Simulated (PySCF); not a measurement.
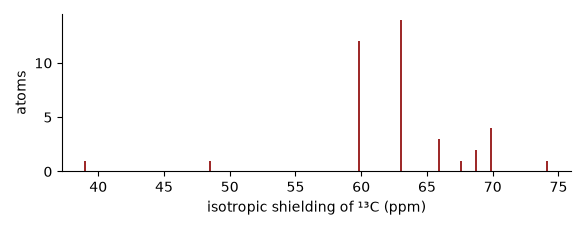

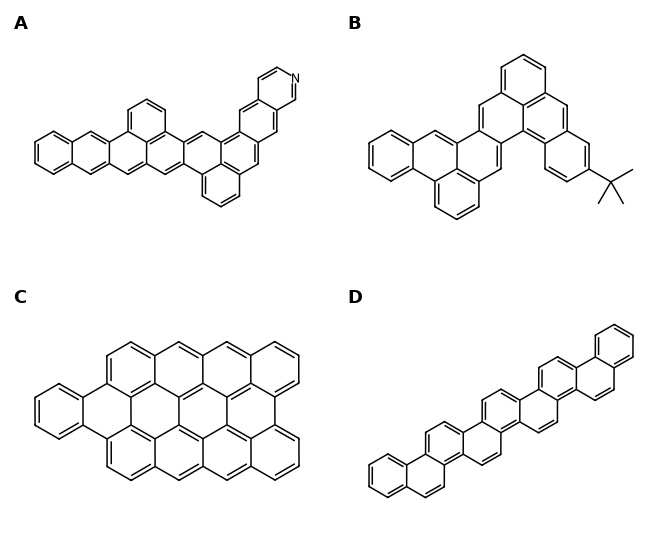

The sticks are computed shieldings of one of the molecules, for one fixed geometry (GFN2-xTB) with near-equal lines merged to their mean. Low shielding means a high chemical shift. Method: GIAO KT3/pcSseg-1 NMR shielding, non-relativistic, gas phase (PySCF 2.14.0).

Question: Which molecule gives this pattern?

Answer: A, `c1ccc2cc3c(cc2c1)cc1cc2c(cc4c5cc6ccncc6cc5cc5cccc2c54)c2cccc3c12`. Its 39 C atoms give lines at 39.0, 48.5, 59.8 (12 atoms), 63.0 (14 atoms), 65.9 (3 atoms), 67.6, 68.7 (2 atoms), 69.9 (4 atoms), 74.2 ppm.

Timing: 4 timed runs behind this (KT3/pcSseg-1 NMR shielding) needed 2 to 4 min of wall time each, on 2 threads of various AMD EPYC, Arm Neoverse and Intel Xeon processors. Shared hosts.
